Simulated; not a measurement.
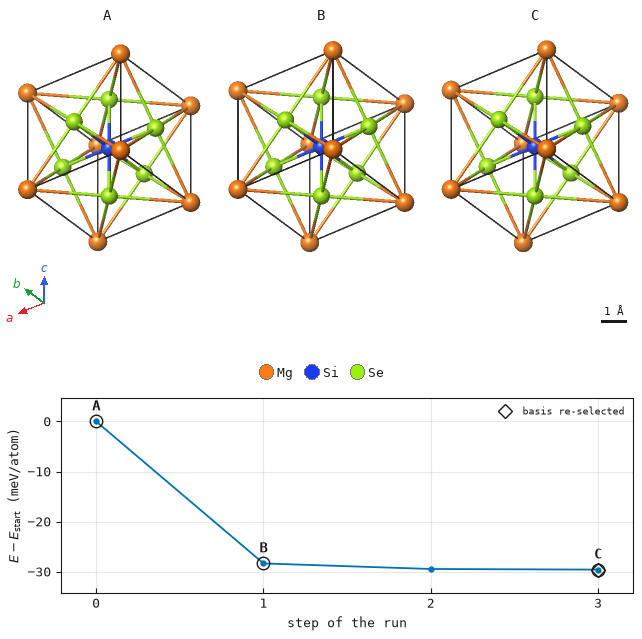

Frames of a relaxation of solid MgSiSe$_{3}$ (built on the cubic perovskite type) (coarse preliminary run), marked on the history of the run. A ball-and-stick model of the cell of the calculation, seen from a free direction.

Case: cubic perovskite type (Pm-3m, No. 221).

The calculation used DFT PBE, scalar-relativistic, plane waves, PAW. Settings: plane-wave cutoff 420 eV; k-point mesh 4 × 4 × 4; occupations gaussian; smearing width 0.1 eV; no spin polarisation; cell and atoms relaxed; force threshold 0.04 eV/Å; at most 70 steps.

Q: What happens along the run?

A: No atom moves by more than 0.005 Å relative to the cell. The drawn cell changes as follows: a = b = c 4.734 → 4.862 Å (+2.7 %); the volume changes by +8.3 %. Among the contacts that change: Mg–Se 3.347 → 3.438 Å, Se–Si 2.367 → 2.431 Å. The space group stays Pm-3m (No. 221). The energy falls by 29.6 meV per atom in 2 accepted moves (3 points after the start). All forces vanish by symmetry, so only the cell relaxes. The pressure goes from 5.64 to 0.14 GPa. The SCF was repeated once at an unchanged geometry on a basis and grid sized afresh for the cell, which shifted the energy by 0.1 meV per atom at most. Energy changes below include the shifts from bases selected anew. From step 0 to 1: volume +6.8 %, energy −28.3 meV per atom. From step 1 to 3: volume +1.4 %, energy −1.2 meV per atom.

| step | E − E(0), meV/atom | pressure, GPa | volume, Å³/atom | note |
| --- | --- | --- | --- | --- |
| 0 | 0.00 | 5.64 | 21.218 |  |
| 1 | -28.35 | 0.98 | 22.652 |  |
| 2 | -29.46 | 0.14 | 22.980 |  |
| 3 | -29.58 | 0.14 | 22.980 | same geometry, new basis |

The PBE cell relaxation behind this (5 atoms in its input) took 10 s of wall time on one thread of virtual AMD Turin (Zen 5), with a peak memory of 0.44 GiB. Command: `dft run input.yaml --threads 1 --pin off --max-ram 2560MiB --backend cpu --events-out ev --progress --plain --runs-dir out`. The host was shared with other jobs. The program was a development build.
